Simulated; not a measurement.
# GaH3: the cost of one run

All numbers below are computed with an electronic-structure code (RKS PBE-D4/def2-TZVP).

### Step 1. The structure to begin with

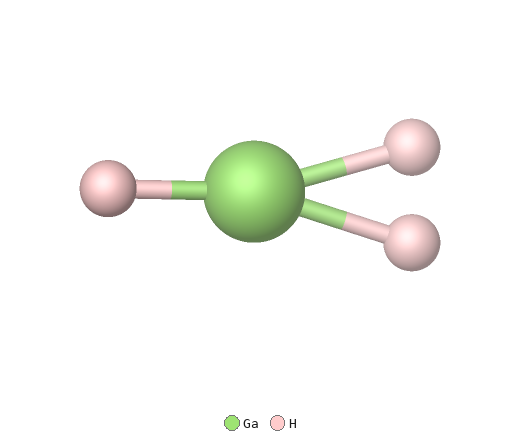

Start, viewed from a chosen angle; gallium green, hydrogen pink.

Coordinates:

```xyz
4

Ga    0.0000    0.0000    0.0000
H     1.2166    0.0000    1.2856
H     1.7216    0.0000    0.4109
H    -1.3596    0.0000   -0.7850
```

### Step 2. Pulling towards end A

Springs on the bonds that form and break draw the guess towards this end; the thresholds are loose.

Input file input.yaml:

```yaml
crystal:
  periodic: [false, false, false]
  atoms:
    - { symbol: Ga, position_ang: [0.0, 0.0, 0.0] }
    - { symbol: H, position_ang: [1.2166, 0.0, 1.2856] }
    - { symbol: H, position_ang: [1.7216, 0.0, 0.4109] }
    - { symbol: H, position_ang: [-1.3596, 0.0, -0.785] }
basis:
  gaussian: { orbitals: def2-TZVP }
hamiltonian:
  xc: pbe
  dispersion: d4
relax:
  f_tol: 0.15
  max_steps: 25
  restrain:
    - { distance: [1, 2], at: 1.86, k: 30.0 }
    - { distance: [0, 1], at: 1.57, k: 30.0 }
    - { distance: [0, 2], at: 1.57, k: 30.0 }
```

Launch:

```
> dft run input.yaml --threads 1 --pin off --max-ram 2048MiB --backend cpu --events-out ev --progress --plain --runs-dir out
```

**Question.** How long does this run take on 1 thread of Intel Xeon Platinum 8259CL at 2.50GHz (Skylake/Cascade Lake), shared host, and how much memory does it need?

About 5.7 s, with a peak of 0.12 GiB.
